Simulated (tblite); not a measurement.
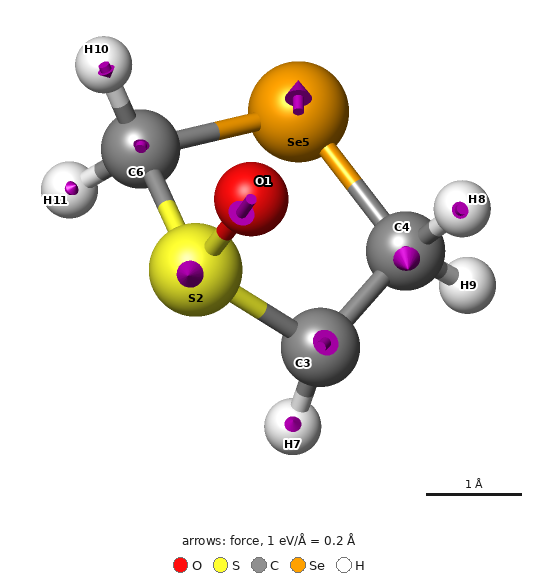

Starting geometry of C3H5OSSe (multiplicity 2) with the computed forces as purple arrows. Style: ball-and-stick. Shown from a free direction.

All numbers below come from tblite, GFN2-xTB geometry optimisation, gas phase. 

Question: What follows when this structure is relaxed?

Answer: It isn't relaxed: the largest force vector, on S2, is 4.39 eV/Å. The final displacements have little in common with the starting forces (cosine between the two patterns 0.25). The largest move after the best rigid fit is that of Se5, 1.02 Å. Largest moves by element: Se 1.02 Å, H 0.83 Å, C 0.72 Å, O 0.62 Å, S 0.26 Å. Near-neighbour distances that change, for instance: C4–Se5 1.950 → 3.655 Å, C3–Se5 2.784 → 3.262 Å, S2–Se5 2.872 → 3.212 Å, C3–C4 1.491 → 1.315 Å. Bonds break: C4–Se5 (1.95 → 3.66 Å). Bond angles that change, for instance: S2–C6–Se5 99.8° → 114.6°, C3–C4–H8 105.6° → 119.2°, C4–C3–H7 115.0° → 125.9°. Among other motions, groups turn about S2–C6 by about 25°. Over 65 geometry steps the energy falls by 1.208 eV. Cost: 1.2 s on 1 thread of AMD EPYC, with other jobs on the host.
